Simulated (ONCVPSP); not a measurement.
# O: generating and testing an ONCV potential

Aim: build the potential from the settings below, then test how well it stands in for the atom: other configurations, scattering, ghost states and the plane-wave cutoff that it needs.

Program: ONCVPSP 4.0.1.1 (patched build). Reference atom: PBE, scalar-relativistic, spherical and spin-unpolarised. All values are calculated.

## 1. The design

Typed settings, in words:

```
element                 : oxygen (O, Z = 8)
type                    : optimised norm-conserving Vanderbilt (ONCV)
frozen core             : [He]
valence charge          : 6
reference configuration : 2s2 2p2 (charge +2)
partial waves           : 2s: rc 0.52 bohr, ncon 3, nbas 7, qcut 10.1 1/bohr, 2 projectors, debl 3.8 Ha; 2p: rc 1.00 bohr, ncon 4, nbas 9, qcut 14.1 1/bohr, 2 projectors, debl 0.4 Ha; d scattering state at 0.04 Ha: rc 0.80 bohr, ncon 5, nbas 9, qcut 10.4 1/bohr, 1 projector
local potential         : polynomial inside 0.36 bohr (lpopt 1, dvloc0 -1 Ha)
core correction         : Teter function, fcfact 4, rcfact 1.35
```

## 2. The generation run

O.dat

```
# ATOM AND REFERENCE CONFIGURATION
# atsym  z   nc   nv     iexc    psfile
  O 8.00    1    2        4      upf
#
#   n    l    f
    1    0    2.00
    2    0    2.00
    2    1    2.00
#
# PSEUDOPOTENTIAL AND OPTIMIZATION
# lmax
    2
#
#   l,   rc,      ep,       ncon, nbas, qcut
    0    0.52    0.00    3    7   10.10
    1    1.00    0.00    4    9   14.10
    2    0.80    0.04    5    9   10.40
#
# LOCAL POTENTIAL
# lloc, lpopt,  rc(5),   dvloc0
    4    1    0.36   -1.00
#
# VANDERBILT-KLEINMAN-BYLANDER PROJECTORs
# l, nproj, debl
    0    2    3.80
    1    2    0.40
    2    1    0.90
#
# MODEL CORE CHARGE
# icmod, fcfact, rcfact
    3    4.00    1.35
#
# LOG DERIVATIVE ANALYSIS
# epsh1, epsh2, depsh
   -4.00    5.00    0.02
#
# OUTPUT GRID
# rlmax, drl
    6.00    0.01
#
# TEST CONFIGURATIONS
# ncnf
    4
# nvcnf
#   n    l    f
    2
    2    0    2.00
    2    1    4.00
#
    2
    2    0    2.00
    2    1    3.00
#
    2
    2    0    2.00
    2    1    1.00
#
    2
    2    0    1.00
    2    1    4.00
#
```

Started as:

```bash
oncvpsp.x < O.dat > O.out
```

What the program wrote to O.out (without the consistency checks and plot data):

```text
ONCVPSP  (Optimized Norm-Conservinng Vanderbilt PSeudopotential)
scalar-relativistic version 4.0.1.1, modified

#   n    l    f        energy (Ha)
    1    0    2.00    -2.0496786E+01
    2    0    2.00    -2.1441858E+00
    2    1    2.00    -1.5891109E+00

Reference configufation results
  iterations    22
  all-electron total energy (Ha)   -7.31637494D+01

Begin loop to  construct optimized pseudo wave functions
and semi-local pseudopoentials for all angular momenta

   Wellstate for l =  0  n =  4
     eigenvalue =   1.6558
     asymptotic potential =   2.1558
     half-point radius =  2.2309

Calculating optimized projector #   1

 for l=   0

    Fraction of norm inside rc  0.084199
    Optimizing pswf for qcut=  10.10 a_B^-1,  ecut=  51.03 Ha
    Residual kinetic energy error=  1.91D-02 Ha

    Energy error per electron        Cutoff
         Ha          eV             Ha
         0.01000     0.27211      138.43
         0.00100     0.02721      535.52
         0.00010     0.00272      642.46

Calculating optimized projector #   2

 for l=   0

    Fraction of norm inside rc  0.012474
    Optimizing pswf for qcut=  10.10 a_B^-1,  ecut=  51.03 Ha
    Residual kinetic energy error=  3.78D-03 Ha

    Energy error per electron        Cutoff
         Ha          eV             Ha
         0.01000     0.27211       29.64
         0.00100     0.02721      306.18
         0.00010     0.00272      812.13
         0.00001     0.00027      931.86

WARNING wellstate: negative energy specified for n= 3 l=  1
WARNING scattering state with energy  0.25000000
WARNING will be used for the first projector

   Wellstate for l =  1  n =  4
     eigenvalue =   0.2500
     asymptotic potential =   0.7500
     half-point radius =  4.9104

Calculating optimized projector #   1

 for l=   1

    Fraction of norm inside rc  0.572586
    Optimizing pswf for qcut=  14.12 a_B^-1,  ecut=  99.66 Ha
    Residual kinetic energy error=  2.78D-07 Ha

    Energy error per electron        Cutoff
         Ha          eV             Ha
         0.01000     0.27211       46.41
         0.00100     0.02721       62.52
         0.00010     0.00272       75.60
         0.00001     0.00027       85.92

Calculating optimized projector #   2

 for l=   1

    Fraction of norm inside rc  0.042427
    Optimizing pswf for qcut=  14.12 a_B^-1,  ecut=  99.66 Ha
    Residual kinetic energy error=  1.06D-07 Ha

    Energy error per electron        Cutoff
         Ha          eV             Ha
         0.01000     0.27211       32.46
         0.00100     0.02721       51.99
         0.00010     0.00272       68.14
         0.00001     0.00027       81.04

   Wellstate for l =  2  n =  3
     eigenvalue =   0.0400
     asymptotic potential =   0.5400
     half-point radius =  2.3220

Calculating optimized projector #   1

 for l=   2

    Fraction of norm inside rc  0.009507
    Optimizing pswf for qcut=  10.42 a_B^-1,  ecut=  54.33 Ha
    Residual kinetic energy error=  2.85D-05 Ha

    Energy error per electron        Cutoff
         Ha          eV             Ha
         0.01000     0.27211       10.03
         0.00100     0.02721       23.17
         0.00010     0.00272       42.36
         0.00001     0.00027       69.36

Construct Vanderbilt / Kleinmman-Bylander projectors

B matrix Hermiticity error, ll=   0
   1   2   -1.2899E-04

  Orthonormal projector coefficients -1.0892E+02  1.6082E+01

B matrix Hermiticity error, ll=   1
   1   2   -7.4770E-05

  Orthonormal projector coefficients -4.8445E+00 -2.7976E+00

Model core correction analysis
  based on d2Exc/dn_idn_j

d2excae - all-electron derivatives

   -7.403904D-02   -6.707617D-02
   -6.708156D-02   -6.874680D-02

d2excps - pseudofunction derivatives with no core correction

   -7.267272D-02   -7.079617D-02
   -7.079619D-02   -7.577796D-02

rms 2nd derivative error    4.442434E-03

rmatch, rhocmatch    0.3851   10.3647

Teter function model core charge with specified parameters

d2excps - pseudofunction derivatives with core correction

   -7.327773D-02   -7.007337D-02
   -7.007692D-02   -7.388371D-02

rms 2nd derivative error    3.351226E-03

Pseudoatom total energy  -13.990681

Diagnostic tests using Vanderbilt-Kleinman-Bylander pseudopotentials
  1 or more projectors used as specified by nproj input data

   l    rcore       rmatch      e in        delta e   norm test  slope test

   0   0.5224517   0.5383145  -2.1441858  -0.0001776   0.9999348   1.0002006
   0   0.5224517   0.5383145   1.6558142  -0.0012543   1.0003199   1.0003199

   1   1.0028271   1.0332751  -1.5891109  -0.0000173   1.0000555   1.0000827
   1   1.0028271   1.0332751   0.2500000  -0.0000119   1.0001738   1.0001738

   2   0.8037126   0.8281151   0.0400000   0.0001467   1.0000046   1.0000046

 Testing for bound ghosts
   n   l    E NL Schr. Eq   E Basis Diag.   E Cutoff

       0                      -18.001079    948.34  WARNING - GHOST(-)
   1   0       -2.144363       -1.509997    948.34

   2   1       -1.589128       -1.577969    392.01

   3   2       -0.290334        0.799594    527.91

 Testing for highly-localized positive-energy ghosts
       l    <radius>/rc     E Basis Diag.   E Cutoff

Test configuration 0

   n   l     f        eae           eps        diff
   1   0  2.0000  -20.49678569
   2   0  2.0000   -2.14418580   -2.14436336   -1.78D-04
   2   1  2.0000   -1.58911092   -1.58912822   -1.73D-05

    Total energies and differences
      AE_ref= -7.31637494D+01  AE_tst= -7.31637494D+01  dif=  0.00D+00
      PS_ref= -1.39906812D+01  PS_tst= -1.39906812D+01  dif= -3.55D-15
      PSP excitation error=  3.55D-15

Test configuration 1

   n   l     f        eae           eps        diff
   1   0  2.0000  -18.91476935
   2   0  2.0000   -0.88057190   -0.87989655    6.75D-04
   2   1  4.0000   -0.33186936   -0.33227285   -4.03D-04

    Total energies and differences
      AE_ref= -7.31637494D+01  AE_tst= -7.50018258D+01  dif= -1.84D+00
      PS_ref= -1.39906812D+01  PS_tst= -1.58299816D+01  dif= -1.84D+00
      PSP excitation error=  1.22D-03

Test configuration 2

   n   l     f        eae           eps        diff
   1   0  2.0000  -19.60819054
   2   0  2.0000   -1.45761465   -1.45756031    5.43D-05
   2   1  3.0000   -0.89851879   -0.89926656   -7.48D-04

    Total energies and differences
      AE_ref= -7.31637494D+01  AE_tst= -7.43980121D+01  dif= -1.23D+00
      PS_ref= -1.39906812D+01  PS_tst= -1.52255258D+01  dif= -1.23D+00
      PSP excitation error=  5.82D-04

Test configuration 3

   n   l     f        eae           eps        diff
   1   0  2.0000  -21.56493167
   2   0  2.0000   -2.92121457   -2.91994913    1.27D-03
   2   1  1.0000   -2.38713604   -2.38301062    4.13D-03

    Total energies and differences
      AE_ref= -7.31637494D+01  AE_tst= -7.11841145D+01  dif=  1.98D+00
      PS_ref= -1.39906812D+01  PS_tst= -1.20125918D+01  dif=  1.98D+00
      PSP excitation error=  1.55D-03

Test configuration 4

   n   l     f        eae           eps        diff
   1   0  2.0000  -19.61220693
   2   0  1.0000   -1.46270236   -1.46161481    1.09D-03
   2   1  4.0000   -0.90252812   -0.90359305   -1.06D-03

    Total energies and differences
      AE_ref= -7.31637494D+01  AE_tst= -7.38383737D+01  dif= -6.75D-01
      PS_ref= -1.39906812D+01  PS_tst= -1.46673708D+01  dif= -6.77D-01
      PSP excitation error=  2.07D-03
```

It took 3.4 s on 1 thread of Neoverse-V2, shared host.

The projector energies used in the p channel were -1.589, 0.250 Ha; the program set a typed value aside.

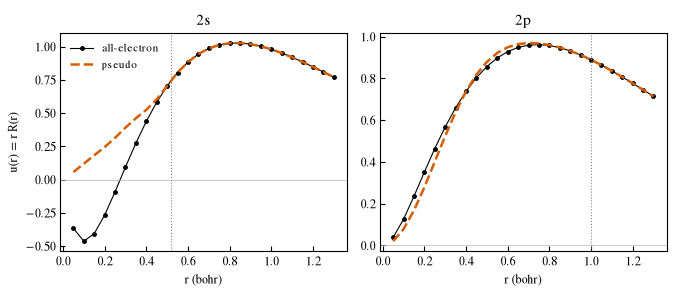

All-electron and pseudo partial waves (2s, 2p), with the matching radii dotted. The curves join 26 sampled radii.

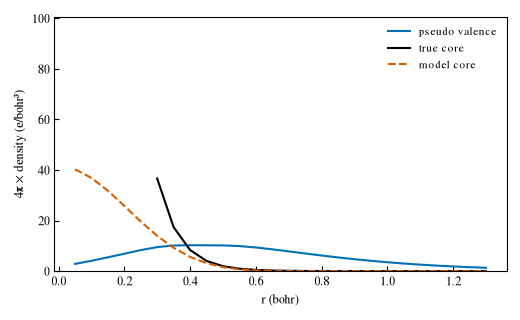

Valence density, true core and model core. The true core is left out near the nucleus, where the program caps it.

## 3. The configuration tests of the same run

Energies count from the reference configuration 2s2 2p2; the error is all-electron less pseudo.

| valence configuration | charge | ΔE all-electron (eV) | error AE − PS (meV) |
| --- | --- | --- | --- |
| 2s2 2p4 | 0 | -50.017 | +33 |
| 2s2 2p3 | +1 | -33.586 | +16 |
| 2s2 2p1 | +3 | 53.869 | +42 |
| 2s1 2p4 | +1 | -18.357 | +56 |

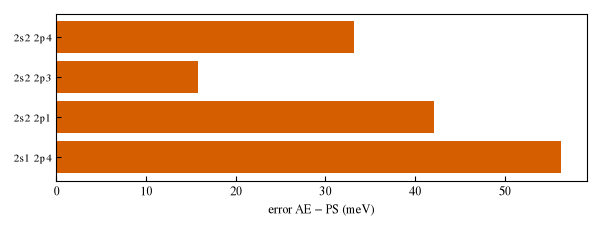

Error of the potential in each test configuration.

## 4. Does it scatter like the atom?

Taken from the files of the generation run. The phase is arctan(r·R′/R) of the radial function R, unwrapped, with energies in Ha. A pole is an energy at which the radial function vanishes at the test radius. The pseudo phase is shifted by a multiple of π to meet the all-electron one at the reference energy. Levels narrower than the energy grid can be missing from the poles. The last column is the largest difference on the grid between −0.5 and +0.5 Ha.

| channel | radius (bohr) | reference (Ha) | poles AE | poles PS | window around the reference with phases within 0.05 rad (Ha) | largest difference near zero (rad) |
| --- | --- | --- | --- | --- | --- | --- |
| s | 0.53 | -2.14 | none | none | the whole range | 0.000 |
| p | 1.01 | -1.59 | 1.10 | 1.10 | the whole range | 0.000 |
| d | 0.81 | 0.04 | none | none | the whole range | 0.000 |

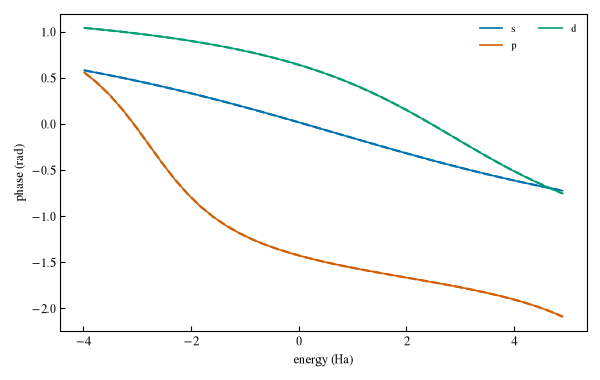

All-electron (solid) and pseudo (dashed) phases against energy.

## 5. Convergence and ghost test

From the same output: the cutoffs (Ha) at which the residual kinetic energy of the hardest occupied pseudo-wave falls to 1 and 0.1 mHa per electron are 536 Ha and 642 Ha.

The program's own ghost test: GHOST(-) flagged for s at -489.8 eV; no localised positive-energy state flagged.

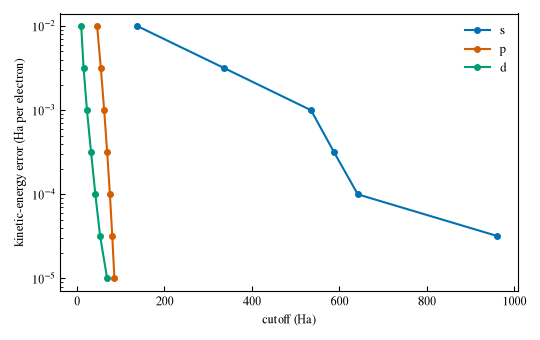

Convergence profile of the first projector's wave in each channel.

## 6. Summary of results

| quantity | value |
| --- | --- |
| cutoffs for 1 and 0.1 mHa per electron, occupied waves | 536 Ha and 642 Ha |
| bound ghosts | s at -489.83 eV |
| GHOST(+) flags | none at low energy |
| largest test error (AE − PS) | +56 meV, for 2s1 2p4 |
| largest phase difference near zero energy, channels read | 0.000 rad |
| rms error of d²Exc/dn², without and with the model core | 4.44 and 3.35 mHa |
| projector energies reset by the program | p: -1.589, 0.250 Ha |

In words: A bound ghost (s) makes it unfit for use: electrons can fall into a state that the atom doesn't have. By total energies transferability is fair: the largest error is 56 meV on 18.4 eV, for 2s1 2p4. It counts as very hard, with 536 Ha needed at the looser tolerance. At the looser tolerance the 2s wave is the slowest; 2p needs 63 Ha. Near zero energy the phases of the channels with partial waves agree within 0.001 rad.
